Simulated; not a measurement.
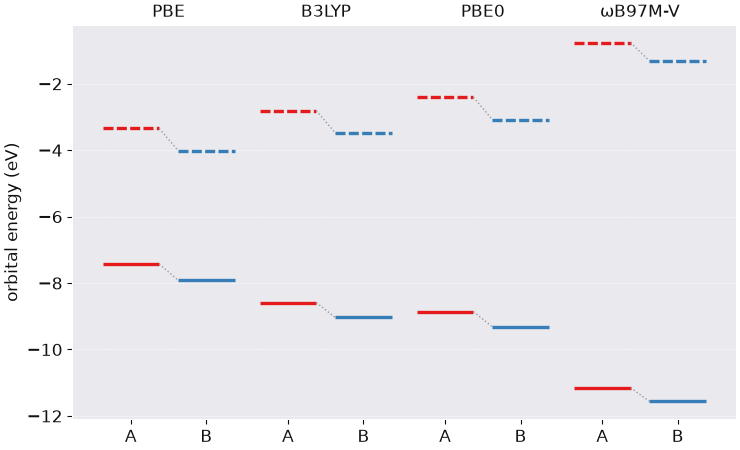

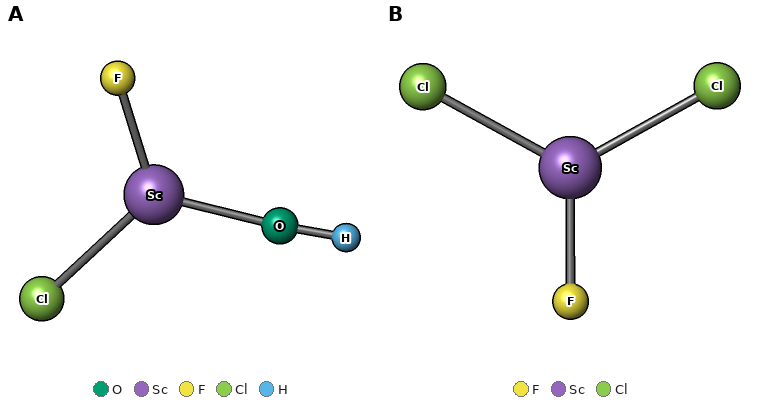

One change: A, ScHOClF (SMILES [OH][Sc]([F])[Cl]), becomes B, ScCl₂F (SMILES [F][Sc]([Cl])[Cl]). OH on Sc is replaced by Cl. HOMO (solid) and LUMO (dashed) computed in def2-TZVPP at PBE0-D4/def2-TZVP geometries, both minima by their frequencies, gas phase.

**What does the change do to HOMO and LUMO?**

PBE: the HOMO falls by 0.49 eV, the LUMO falls by 0.67 eV, and the separation goes from 4.08 to 3.90 eV. B3LYP: the HOMO falls by 0.45 eV, the LUMO falls by 0.66 eV, and the separation goes from 5.77 to 5.56 eV. PBE0: the HOMO falls by 0.46 eV, the LUMO falls by 0.67 eV, and the separation goes from 6.45 to 6.24 eV. ωB97M-V: the HOMO falls by 0.42 eV, the LUMO falls by 0.55 eV, and the separation goes from 10.39 to 10.25 eV.

**Do the functionals agree on the effect?**

They agree on the direction for both levels; the HOMO shift lies between −0.49 and −0.42 eV and the LUMO shift between −0.67 and −0.55 eV, while the separations themselves differ by up to 6.4 eV between functionals.
